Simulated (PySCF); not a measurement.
C4H7FSSi

Input

```
{"job": {"kind": "uv", "xc": "B3LYP", "basis": "def2-SVPD", "nstates": 8, "ntriplets": 3}, "charge": 0, "multiplicity": 1}
F     -1.902954     1.138826     0.989240
C     -1.449004     0.417508    -0.086157
C     -1.673951    -1.110461    -0.001190
C     -0.179468    -1.206963    -0.093061
C      0.034896     0.116198    -0.100604
Si     1.499190     1.274950    -0.104626
S      3.287926     0.083250    -0.234922
H     -1.840519     0.908266    -0.981505
H     -2.091427    -1.424286     0.954114
H     -2.248089    -1.553025    -0.814144
H      0.471388    -2.060606    -0.149767
H      1.544966     2.049293     1.131129
H      1.531149     2.087594    -1.312083
H      3.015218    -0.721017     0.781409
```

Command:

```sh
OMP_NUM_THREADS=1 python probes_run.py task.json out
```

Geometry: GFN2-xTB.

Level of theory: B3LYP/def2-SVPD, SCF density, gas phase (PySCF 2.14.0).

Q: Predict the electron density and electron localisation function between the atoms.

A: C–C (1.34 Å): ρ at the midpoint is about 2.3 e/Å³; the ELF peaks at about 0.90 between the atoms; a multiple bond.
C–Si (1.87 Å): the density is about 0.96 e/Å³ at the midpoint; the ELF peaks at about 1 between the atoms; a covalent bond.
Si–S (2.15 Å): the density is about 0.8 e/Å³ at the midpoint; the ELF peaks at about 0.95 between the atoms: a shared electron pair.
C–H (1.07 Å): ρ is about 2 e/Å³ halfway; the ELF climbs to about 1 towards the hydrogen, as it does in any bond to H: a covalent bond by its length.

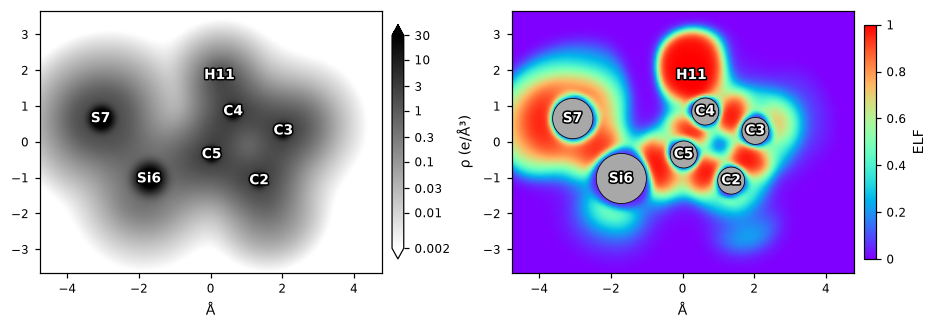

Computed electron density and electron localisation function on the plane of atoms C3, C4 and H11, in this order. Grey discs cover the atomic cores in the ELF map. 

Timing: the TDDFT B3LYP/def2-SVPD run behind this (14 atoms in its input) took 73 s of wall time on one thread of Arm Neoverse N1, with a peak memory of 0.78 GiB. The host was shared with other jobs, which can slow a run.
